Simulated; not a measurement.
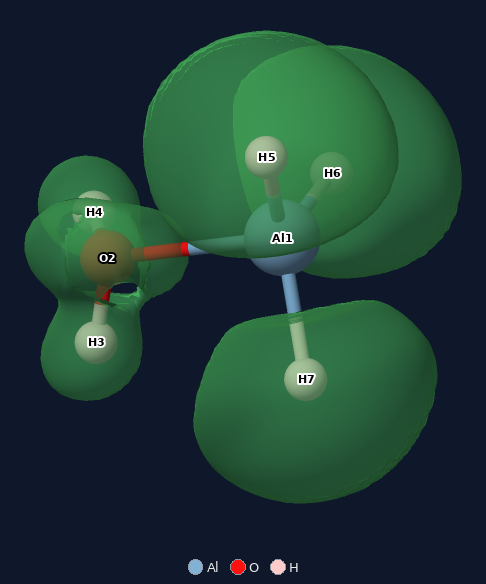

*AlH5O (Al(H2O)H3). Isosurface of the ELF at 0.8 (green), seen at a tilt. Only the valence region is drawn (cores and ρ < 0.01 e/Å³ removed).*

Geometry: PBE-D4/def2-TZVP; not at a stationary point (largest force 0.6 eV/Å).

Level of theory: RKS PBE0-D4/def2-TZVP.

```xyz
7

Al    0.1176   -0.0776   -0.8862
O     0.1750    0.0001    1.1746
H    -0.5320   -0.5764    1.5189
H    -0.0151    0.9009    1.4949
H     1.6599   -0.2585   -1.2727
H    -0.5512    1.3734   -1.0978
H    -0.8542   -1.3619   -0.9317
```

Where are the electrons localised?

Answer. At this value the surface marks out three regions around hydrogen nuclei and one joined region spread over several atoms (H, O), in which their bonds and any lone pairs are merged.

Values along some short contacts:
Al–O (2.06 Å): the ELF peaks at about 0.90 in the valence shell of O, 0.6 Å from its nucleus, and is about 0.55 at the midpoint. O–H (0.97 Å): the ELF climbs to about 1 towards the hydrogen, as it does in any bond to H: an ordinary covalent bond to hydrogen.

Timing: the PBE0-D4/def2-TZVP single point behind this (7 atoms in its input) needed 1.1 s (wall time) on 4 threads of Arm Neoverse V1. The command was `dft run in.yaml --threads 4 --pin off --events-out ev --progress --plain --max-ram 3916MiB`. The host was shared, and the program was a development build.
